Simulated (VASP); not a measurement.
# Gap of SiC (Moissanite 3C), level by level, part 2 of 5

Which functional reproduces the measured band gap of SiC (Moissanite 3C), and what does it cost? LASPH is on for some levels and off for others; the table marks which. The start is a cell from a database of measured crystal structures.

VASP 6.6.1, plane waves and PAW; the level of theory is named at each step.

So far, least gap on mesh and path (eV): step 2 (bands, level LDA) 1.29; step 3 (bands, level PBE) 1.34.

### 4. Bands with r2SCAN

This step: r2SCAN; plane waves and PAW (Si, C) (VASP 6.6.1).

r2SCAN adds the kinetic-energy density, costs more than a GGA and is run with LASPH.

Contents of INCAR:

```
SYSTEM = SiC
PREC = Accurate
ENCUT = 520
EDIFF = 1E-06
NELM = 100
ISMEAR = 0
SIGMA = 0.02
LREAL = .FALSE.
ALGO = Normal
METAGGA = R2SCAN
LASPH = .TRUE.
NBANDS = 16
LORBIT = 11
LWAVE = .FALSE.
LCHARG = .FALSE.
KPAR = 4
```

Contents of POSCAR:

```
SiC
1.0
    0.0000000000      2.1790000000      2.1790000000
    2.1790000000      0.0000000000      2.1790000000
    2.1790000000      2.1790000000      0.0000000000
Si C
1 1
Direct
    0.0000000000      0.0000000000      0.0000000000
    0.2500000000      0.2500000000      0.2500000000
```

Contents of KPOINTS:

```
Automatic mesh
0
Gamma
5 5 5
0 0 0
```

Contents of KPOINTS_OPT:

```
Line mode
16
Line-mode
Reciprocal
  0.00000000   0.00000000   0.00000000 GAMMA
  0.50000000   0.00000000   0.50000000 X

  0.50000000   0.00000000   0.50000000 X
  0.50000000   0.25000000   0.75000000 W

  0.50000000   0.25000000   0.75000000 W
  0.37500000   0.37500000   0.75000000 K

  0.37500000   0.37500000   0.75000000 K
  0.00000000   0.00000000   0.00000000 GAMMA

  0.00000000   0.00000000   0.00000000 GAMMA
  0.50000000   0.50000000   0.50000000 L

  0.50000000   0.50000000   0.50000000 L
  0.62500000   0.25000000   0.62500000 U

  0.62500000   0.25000000   0.62500000 U
  0.50000000   0.25000000   0.75000000 W

  0.50000000   0.25000000   0.75000000 W
  0.50000000   0.50000000   0.50000000 L

  0.50000000   0.50000000   0.50000000 L
  0.37500000   0.37500000   0.75000000 K

  0.62500000   0.25000000   0.62500000 U
  0.50000000   0.00000000   0.50000000 X
```

The projector-augmented-wave data sets are Si and C (PBE family, release 64).

The run is started by

```
mpirun -np 4 vasp_std
```

Numbers of over 12 decimals in the logs are rounded to 6 here.

Output:

```text
[banner, memory and clock lines left out]
running    4 mpi-ranks, on    1 nodes
[...]
[... a notice as in an earlier step ...]

 LDA part: xc-table for (None), standard interpolation
 POSCAR, INCAR and KPOINTS ok, starting setup
[...]
entering main loop
       N       E                     dE             d eps       ncg     rms          rms(c)
DAV:   1     0.432683727385E-01    0.43268E-01   -0.40868E+03   320   0.449E+02
DAV:   2    -0.217675920834E+02   -0.21811E+02   -0.21002E+02   432   0.981E+01
DAV:   3    -0.223092385568E+02   -0.54165E+00   -0.54114E+00   392   0.117E+01
DAV:   4    -0.223104494875E+02   -0.12109E-02   -0.12109E-02   424   0.729E-01
[...]
DAV:   9    -0.192940685463E+02   -0.53463E-04   -0.36596E-04   408   0.109E-01    0.110E-01
DAV:  10    -0.192941734054E+02   -0.10486E-03   -0.10592E-04   400   0.648E-02    0.743E-03
DAV:  11    -0.192941729094E+02    0.49593E-06   -0.20655E-06   424   0.684E-03
   1 F= -.19294173E+02 E0= -.19294173E+02  d E =-.160560E-13
 Start KPOINTS_OPT (optional k-point list driver)
k-point batch [1-10\160]
       N       E                     dE             ncg
DAV:   1     0.495604387085E+03   -0.67831E+03      328
DAV:   2     0.260770388469E+03   -0.23483E+03      408
DAV:   3     0.252849709106E+03   -0.79207E+01      352
DAV:   4     0.252829562039E+03   -0.20147E-01      440
DAV:   5     0.252829508388E+03   -0.53651E-04      360
DAV:   6     0.252829508217E+03   -0.17125E-06      384
[...]
k-point batch [151-160\160]
       N       E                     dE             ncg
DAV:   1     0.306604339574E+03   -0.35043E+04      336
DAV:   2     0.120094286622E+03   -0.18651E+03      448
DAV:   3     0.116468762358E+03   -0.36255E+01      368
DAV:   4     0.116461260329E+03   -0.75020E-02      448
DAV:   5     0.116461237346E+03   -0.22983E-04      384
DAV:   6     0.116461237252E+03   -0.93989E-07      416
```

It took 24 s on 4 MPI ranks of Intel Xeon Platinum 8488C (Sapphire Rapids), shared host; peak memory 0.52 GiB; 90 s of CPU time.

Parts of OUTCAR (step 4):

```text
  Total       -0.0453727     -0.0453727     -0.0453727     -0.0000000      0.0000000      0.0000000
  in kB       -3.5132039     -3.5132039     -3.5132039     -0.0000000      0.0000000      0.0000000
  external PRESSURE =      -3.5132039 kB  Pullay stress =       0.0000000 kB

 POSITION                                       TOTAL-FORCE (eV/Angst)
 -----------------------------------------------------------------------------------
      0.00000      0.00000      0.00000        -0.000000     -0.000000     -0.000000
      1.08950      1.08950      1.08950         0.000000      0.000000      0.000000
 -----------------------------------------------------------------------------------
    total drift:                               -0.000001     -0.000001     -0.000001

  FREE ENERGIE OF THE ION-ELECTRON SYSTEM (eV)
  ---------------------------------------------------
  free  energy   TOTEN  =       -19.2941729094 eV

  energy  without entropy=      -19.2941729094  energy(sigma->0) =      -19.29417291

[... 2 parts as in an earlier step ...]

[... 1 further part left out ...]
[key lines of the parts left out:]
E-fermi :   8.0970
```

The PAW data sets were made with PBE, which is usual practice but a small mismatch for other functionals.

Electronic bands along the path, in eV, zero at the valence-band top; v1 is the highest filled band, c1 the lowest empty one:

```
    point     v3     v2     v1    c1     c2     c3     c4
        Γ   0.00   0.00   0.00  6.83   7.84   7.84   7.84
        X  -8.06  -3.34  -3.34  1.71   4.81  15.12  15.12
        W  -7.24  -5.18  -4.82  5.72  10.12  10.22  10.45
        K  -7.51  -5.73  -2.72  3.53   8.40  12.70  13.41
        Γ   0.00   0.00   0.00  6.83   7.84   7.84   7.84
        L  -8.83  -1.11  -1.11  5.98   7.74   7.74  10.94
        U  -7.51  -5.73  -2.72  3.53   8.40  12.70  13.41
        W  -7.24  -5.18  -4.82  5.72  10.12  10.22  10.45
        L  -8.83  -1.11  -1.11  5.98   7.74   7.74  10.94
        K  -7.51  -5.73  -2.72  3.53   8.40  12.70  13.41
jump to U  -7.51  -5.73  -2.72  3.53   8.40  12.70  13.41
        X  -8.06  -3.34  -3.34  1.71   4.81  15.12  15.12
```

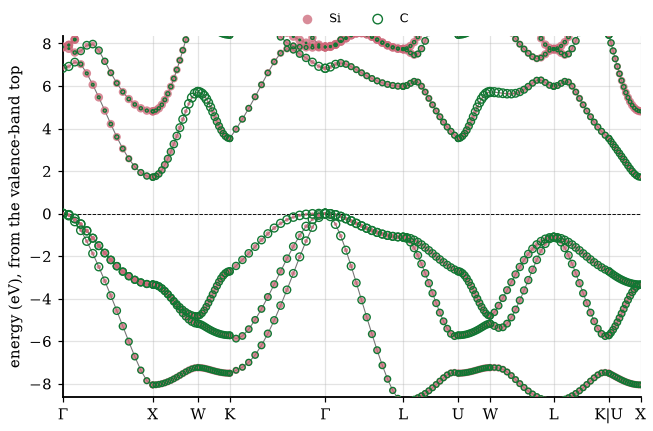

Electronic bands along the path; dots are coloured as in the legend, and their area grows with the weight.

The gap is 1.71 eV, indirect, from Γ to X. Against LDA that is +0.43 eV; this run took 3.2 times the core time. The gap lies -0.69 eV from the measured 2.40 eV.

### 5. Bands with TB-mBJ

This step: TB-mBJ; plane waves and PAW (Si, C) (VASP 6.6.1).

TB-mBJ is a local potential fitted to gaps: it costs far less than a hybrid but gives no energy.

INCAR, as its differences from that of step 4:

```diff
@@ -4,3 +4,3 @@
 EDIFF = 1E-06
-NELM = 100
+NELM = 150
 ISMEAR = 0
@@ -9,3 +9,3 @@
 ALGO = Normal
-METAGGA = R2SCAN
+METAGGA = MBJ
 LASPH = .TRUE.
```

POSCAR is that of step 4.

KPOINTS is that of step 4.

KPOINTS_OPT is that of step 4.

The run is started by

```
mpirun -np 4 vasp_std
```

Output:

```text
[... set-up lines as in an earlier step ...]
 entering main loop
       N       E                     dE             d eps       ncg     rms          rms(c)
DAV:   1     0.404295901996E+02    0.40430E+02   -0.40029E+03   320   0.440E+02
DAV:   2     0.192814809265E+02   -0.21148E+02   -0.20360E+02   440   0.950E+01
DAV:   3     0.187691628030E+02   -0.51232E+00   -0.51185E+00   368   0.111E+01
DAV:   4     0.187683340413E+02   -0.82876E-03   -0.82875E-03   424   0.586E-01
[...]
DAV:  42     0.230988631695E+02    0.15771E-05   -0.52690E-12   160   0.112E-05    0.593E-06
DAV:  43     0.230988644168E+02    0.12474E-05   -0.10307E-12   160   0.706E-06    0.248E-06
DAV:  44     0.230988651965E+02    0.77969E-06    0.68177E-13   160   0.477E-06
   1 F= 0.23098865E+02 E0= 0.23098865E+02  d E =-.572048E-52
 Start KPOINTS_OPT (optional k-point list driver)
k-point batch [1-10\160]
       N       E                     dE             ncg
DAV:   1     0.496765861689E+03   -0.67715E+03      328
DAV:   2     0.267225497485E+03   -0.22954E+03      408
DAV:   3     0.260248607669E+03   -0.69769E+01      360
DAV:   4     0.260235019708E+03   -0.13588E-01      448
DAV:   5     0.260234992214E+03   -0.27494E-04      352
DAV:   6     0.260234992151E+03   -0.63004E-07      360
[...]
k-point batch [151-160\160]
       N       E                     dE             ncg
DAV:   1     0.316448464081E+03   -0.34944E+04      328
DAV:   2     0.132432185309E+03   -0.18402E+03      456
DAV:   3     0.129038448052E+03   -0.33937E+01      368
DAV:   4     0.129032842231E+03   -0.56058E-02      456
DAV:   5     0.129032831418E+03   -0.10813E-04      368
DAV:   6     0.129032831390E+03   -0.27525E-07      432
```

Run time: 21 s. Hardware: 4 MPI ranks; peak memory 0.54 GiB.

OUTCAR, selected parts (step 5):

```text
  Total       10.9109753     10.9109753     10.9109753      0.0000000      0.0000000      0.0000000
  in kB      844.8361121    844.8361121    844.8361121      0.0000000      0.0000000      0.0000000
  external PRESSURE =     844.8361121 kB  Pullay stress =       0.0000000 kB

 POSITION                                       TOTAL-FORCE (eV/Angst)
 -----------------------------------------------------------------------------------
      0.00000      0.00000      0.00000         0.000000      0.000000      0.000000
      1.08950      1.08950      1.08950        -0.000000     -0.000000     -0.000000
 -----------------------------------------------------------------------------------
    total drift:                                0.000011      0.000011      0.000011

  FREE ENERGIE OF THE ION-ELECTRON SYSTEM (eV)
  ---------------------------------------------------
  free  energy   TOTEN  =        23.0988651965 eV

  energy  without entropy=       23.0988651965  energy(sigma->0) =       23.09886520

[... 2 parts as in an earlier step ...]

[... 1 further part left out ...]
[key lines of the parts left out:]
E-fermi :   8.1104
```

This functional is a potential without an energy, so its energies, forces and stress mean nothing and are not read.

The electronic bands at the labelled points (eV, zero at the valence-band top; v1 is the highest filled band, c1 the lowest empty one):

```
    point     v3     v2     v1    c1     c2     c3     c4
        Γ   0.00   0.00   0.00  7.01   8.00   8.00   8.00
        X  -7.65  -3.18  -3.18  2.35   5.13  15.64  15.64
        W  -6.92  -4.83  -4.46  6.11  10.31  10.50  10.51
        K  -7.15  -5.33  -2.60  4.05   8.57  13.07  13.61
        Γ   0.00   0.00   0.00  7.01   8.00   8.00   8.00
        L  -8.32  -1.10  -1.10  6.19   8.11   8.11  11.28
        U  -7.15  -5.33  -2.60  4.05   8.57  13.07  13.61
        W  -6.92  -4.83  -4.46  6.11  10.31  10.50  10.51
        L  -8.32  -1.10  -1.10  6.19   8.11   8.11  11.28
        K  -7.15  -5.33  -2.60  4.05   8.57  13.07  13.61
jump to U  -7.15  -5.33  -2.60  4.05   8.57  13.07  13.61
        X  -7.65  -3.18  -3.18  2.35   5.13  15.64  15.64
```

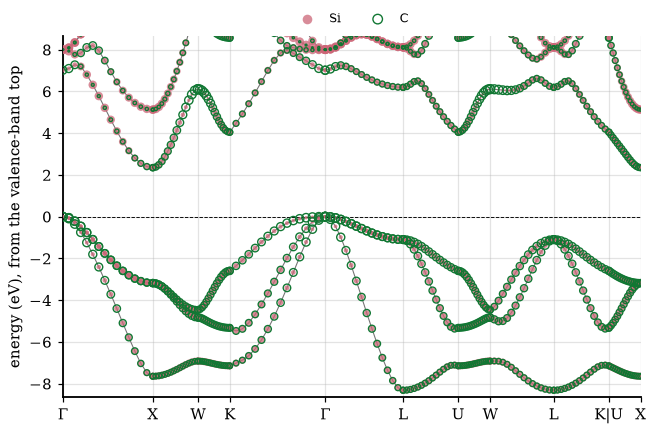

Electronic bands along the path; dots are coloured as in the legend, and their area grows with the weight.

The gap is 2.35 eV, indirect, from Γ to X. Against LDA that is +1.06 eV; this run took 2.8 times the core time. The gap lies -0.05 eV from the measured 2.40 eV.

### 6. Bands with LAK

This step: LAK; plane waves and PAW (Si, C) (VASP 6.6.1).

LAK is a meta-GGA built to open gaps without exact exchange.

INCAR, as its differences from that of step 5:

```diff
@@ -4,3 +4,3 @@
 EDIFF = 1E-06
-NELM = 150
+NELM = 100
 ISMEAR = 0
@@ -9,3 +9,3 @@
 ALGO = Normal
-METAGGA = MBJ
+METAGGA = LAK
 LASPH = .TRUE.
```

POSCAR is that of step 5.

KPOINTS is that of step 5.

KPOINTS_OPT is that of step 5.

The run is started by

```
mpirun -np 4 vasp_std
```

Output:

```text
[... set-up lines as in an earlier step ...]
 entering main loop
       N       E                     dE             d eps       ncg     rms          rms(c)
DAV:   1     0.257115815310E+01    0.25712E+01   -0.40619E+03   320   0.445E+02
DAV:   2    -0.186243066580E+02   -0.21195E+02   -0.20405E+02   432   0.960E+01
DAV:   3    -0.191352083507E+02   -0.51090E+00   -0.51044E+00   384   0.112E+01
DAV:   4    -0.191361440217E+02   -0.93567E-03   -0.93566E-03   440   0.637E-01
[...]
DAV:  11    -0.141842750089E+02   -0.70742E-04   -0.13146E-04   392   0.676E-02    0.326E-02
DAV:  12    -0.141842763521E+02   -0.13431E-05   -0.74329E-06   416   0.176E-02    0.608E-03
DAV:  13    -0.141842767843E+02   -0.43226E-06   -0.31082E-07   328   0.332E-03
   1 F= -.14184277E+02 E0= -.14184277E+02  d E =-.445694E-12
 Start KPOINTS_OPT (optional k-point list driver)
k-point batch [1-10\160]
       N       E                     dE             ncg
DAV:   1     0.498219552457E+03   -0.67570E+03      328
DAV:   2     0.259468595565E+03   -0.23875E+03      408
DAV:   3     0.251582062811E+03   -0.78865E+01      352
DAV:   4     0.251562091808E+03   -0.19971E-01      432
DAV:   5     0.251562037892E+03   -0.53916E-04      368
DAV:   6     0.251562037717E+03   -0.17473E-06      368
[...]
k-point batch [151-160\160]
       N       E                     dE             ncg
DAV:   1     0.307522399888E+03   -0.35033E+04      336
DAV:   2     0.117350116229E+03   -0.19017E+03      456
DAV:   3     0.113693538428E+03   -0.36566E+01      360
DAV:   4     0.113685654585E+03   -0.78838E-02      464
DAV:   5     0.113685629316E+03   -0.25269E-04      376
DAV:   6     0.113685629210E+03   -0.10586E-06      448
```

The job ended after 29 s (4 MPI ranks; peak memory 0.52 GiB; 1.9 min of CPU time).

Parts of OUTCAR (step 6):

```text
  Total        0.1855397      0.1855397      0.1855397      0.0000000      0.0000000     -0.0000000
  in kB       14.3663255     14.3663255     14.3663255      0.0000000      0.0000000     -0.0000000
  external PRESSURE =      14.3663255 kB  Pullay stress =       0.0000000 kB

 POSITION                                       TOTAL-FORCE (eV/Angst)
 -----------------------------------------------------------------------------------
      0.00000      0.00000      0.00000         0.000000      0.000000      0.000000
      1.08950      1.08950      1.08950        -0.000000     -0.000000     -0.000000
 -----------------------------------------------------------------------------------
    total drift:                                0.000002      0.000002      0.000002

  FREE ENERGIE OF THE ION-ELECTRON SYSTEM (eV)
  ---------------------------------------------------
  free  energy   TOTEN  =       -14.1842767843 eV

  energy  without entropy=      -14.1842767843  energy(sigma->0) =      -14.18427678

[... 2 parts as in an earlier step ...]

[... 1 further part left out ...]
[key lines of the parts left out:]
E-fermi :   8.1221
```

Electronic bands along the path, in eV, zero at the valence-band top; v1 is the highest filled band, c1 the lowest empty one:

```
    point     v3     v2     v1    c1     c2     c3     c4
        Γ   0.00   0.00   0.00  7.42   8.09   8.09   8.09
        X  -8.08  -3.35  -3.35  2.18   5.23  15.71  15.71
        W  -7.30  -5.11  -4.72  6.15  10.53  10.62  10.92
        K  -7.54  -5.63  -2.73  3.97   8.83  13.14  13.96
        Γ   0.00   0.00   0.00  7.42   8.09   8.09   8.09
        L  -8.77  -1.13  -1.13  6.41   8.05   8.05  11.66
        U  -7.54  -5.63  -2.73  3.97   8.83  13.14  13.96
        W  -7.30  -5.11  -4.72  6.15  10.53  10.62  10.92
        L  -8.77  -1.13  -1.13  6.41   8.05   8.05  11.66
        K  -7.54  -5.63  -2.73  3.97   8.83  13.14  13.96
jump to U  -7.54  -5.63  -2.73  3.97   8.83  13.14  13.96
        X  -8.08  -3.35  -3.35  2.18   5.23  15.71  15.71
```

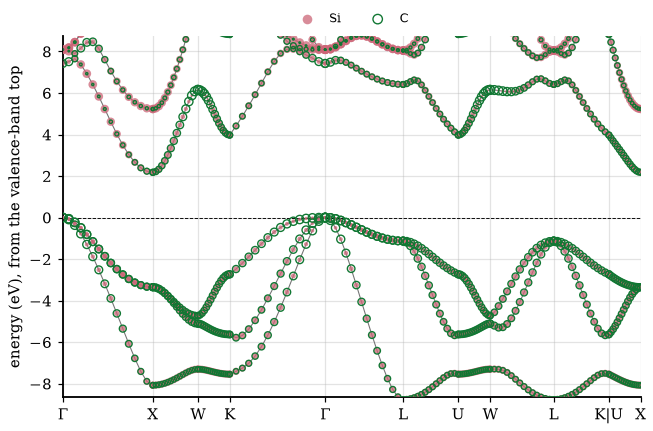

Electronic bands along the path; dots are coloured as in the legend, and their area grows with the weight.

The gap is 2.18 eV, indirect, from Γ to X. Against LDA that is +0.89 eV; this run took 3.8 times the core time. The gap lies -0.22 eV from the measured 2.40 eV.

### 7. Starting orbitals for the hybrid

This step: PBE; plane waves and PAW (Si, C) (VASP 6.6.1).

A hybrid converges badly from random orbitals, so a cheap semilocal run writes a WAVECAR on the same mesh first.

Contents of INCAR:

```
SYSTEM = SiC
PREC = Accurate
ENCUT = 520
EDIFF = 1E-05
NELM = 100
ISMEAR = 0
SIGMA = 0.02
LREAL = .FALSE.
ALGO = Normal
GGA = PE
NBANDS = 10
LORBIT = 11
LWAVE = .TRUE.
LCHARG = .FALSE.
KPAR = 4
```

POSCAR is that of step 6.

KPOINTS is that of step 6.

The run is started by

```
mpirun -np 4 vasp_std
```

Output:

```text
[... set-up lines as in an earlier step ...]
 entering main loop
       N       E                     dE             d eps       ncg     rms          rms(c)
DAV:   1     0.203967816668E+01    0.20397E+01   -0.38162E+03   208   0.667E+02
DAV:   2    -0.163238531211E+02   -0.18364E+02   -0.17181E+02   252   0.106E+02
DAV:   3    -0.168981607107E+02   -0.57431E+00   -0.57251E+00   234   0.159E+01
DAV:   4    -0.169006416993E+02   -0.24810E-02   -0.24808E-02   230   0.126E+00
DAV:   5    -0.169006536763E+02   -0.11977E-04   -0.11977E-04   238   0.744E-02    0.883E+00
DAV:   6    -0.150841137349E+02    0.18165E+01   -0.67716E+00   208   0.126E+01    0.391E+00
DAV:   7    -0.150299516554E+02    0.54162E-01   -0.38276E-01   236   0.381E+00    0.179E+00
DAV:   8    -0.150222568145E+02    0.76948E-02   -0.20622E-02   200   0.105E+00    0.163E-01
DAV:   9    -0.150224445930E+02   -0.18778E-03   -0.13296E-03   246   0.228E-01    0.113E-01
DAV:  10    -0.150225603085E+02   -0.11572E-03   -0.22264E-04   214   0.989E-02    0.230E-02
DAV:  11    -0.150225617638E+02   -0.14554E-05   -0.37544E-05   210   0.335E-02
   1 F= -.15022562E+02 E0= -.15022562E+02  d E =-.130556E-21
 writing wavefunctions
```

It took 2.2 s on 4 MPI ranks; peak memory 0.49 GiB.

Parts of OUTCAR (step 7):

```text
   k-points           NKPTS =     10   k-points in BZ     NKDIM =     10   number of bands    NBANDS=     10

   NELECT =       8.0000    total number of electrons

 E-fermi :   8.2569

 k-point     1 :       0.0000    0.0000    0.0000
  band No.  band energies     occupation
      1      -7.2852      2.00000
      2       8.1270      2.00000
      3       8.1270      2.00000
      4       8.1270      2.00000
      5      14.3576      0.00000
      6      15.4172      0.00000
      7      15.4172      0.00000
      8      15.4172      0.00000
      9      22.6165      0.00000
    ...

  Total        0.4330694      0.4330694      0.4330694     -0.0000000     -0.0000000      0.0000000
  in kB       33.5325324     33.5325324     33.5325324     -0.0000000     -0.0000000      0.0000000
  external PRESSURE =      33.5325324 kB  Pullay stress =       0.0000000 kB

 POSITION                                       TOTAL-FORCE (eV/Angst)
 -----------------------------------------------------------------------------------
      0.00000      0.00000      0.00000         0.000000      0.000000      0.000000
      1.08950      1.08950      1.08950        -0.000000     -0.000000     -0.000000
 -----------------------------------------------------------------------------------
    total drift:                                0.000000      0.000000      0.000000

  FREE ENERGIE OF THE ION-ELECTRON SYSTEM (eV)
  ---------------------------------------------------
  free  energy   TOTEN  =       -15.0225617638 eV

  energy  without entropy=      -15.0225617638  energy(sigma->0) =      -15.02256176

[... 8 parts as in an earlier step ...]

[... 8 further parts left out ...]
```

The gap is read on the k-mesh alone, so it is an upper bound where the band edges lie off the mesh. At this level the cell is under a pressure of 3.4 GPa, so at these settings it is away from equilibrium.

A gap read on the k-mesh alone can miss the band edges.

This step gave:

```yaml
scf_cycles: 11
bands: 10
free_energy_toten: -15.02 eV
fermi_energy: 8.257 eV
pressure: 3.353 GPa
conduction_bottom_at_k: 0.4, 0.4, 0
least_direct_gap_at_k: 0.4, 0.4, 0
gap_on_the_k_mesh: 1.810 eV
least_direct_gap_on_the_k_mesh: 4.789 eV
```

(Continued in part 3 of 5.)

[Lines on the potential files, build, host, timing and source positions are cut from VASP's logs without a mark.]

[Logs are printed without paths, hosts, clocks, repeated set-up lines and the standing remarks that a program may print on its own settings, such as how far it seeks lower states.]

[Hosts, paths, dates, database ids (printed as entryN), source tags and the programs' standing remarks are cut or masked in the printed files.]

[A measured line is paired with the nearest computed mode of its activity, which favours agreement.]

[In band tables of VASP the shares of atoms and orbitals are scaled to a sum of 1 inside the atoms' spheres.]
